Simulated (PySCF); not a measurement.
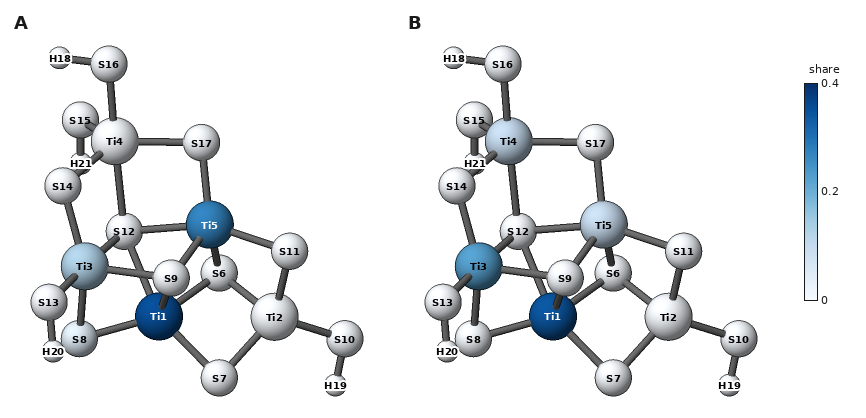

Each panel colours the atoms by their Löwdin share in one orbital (up to four of the largest shares; other atoms are shown as zero). Charge 0, singlet. The computed structure is the end point of a GFN1-xTB optimisation. No frequency run is at hand to confirm it as a minimum. Level of theory: PBE0/def2-SVP (PySCF 2.14.0).

Question: The panels show the LUMO, LUMO+1, in some order. Which is which?

Answer: A: LUMO, −5.06 eV; Ti1 0.35, Ti5 0.27, Ti3 0.13, S8 0.04
B: LUMO+1, −4.21 eV; Ti1 0.34, Ti3 0.23, Ti4 0.10, Ti5 0.10

The geometry is semi-empirical. Around Ti such bond lengths and angles can be off by a tenth of an ångström or more and by several degrees, and values that hang on the shape move with them.

The PySCF run behind this (21 atoms in its input) took 3.3 min on 2 threads of Arm Neoverse N1, with a peak memory of 1.8 GiB. The host was shared with other jobs.
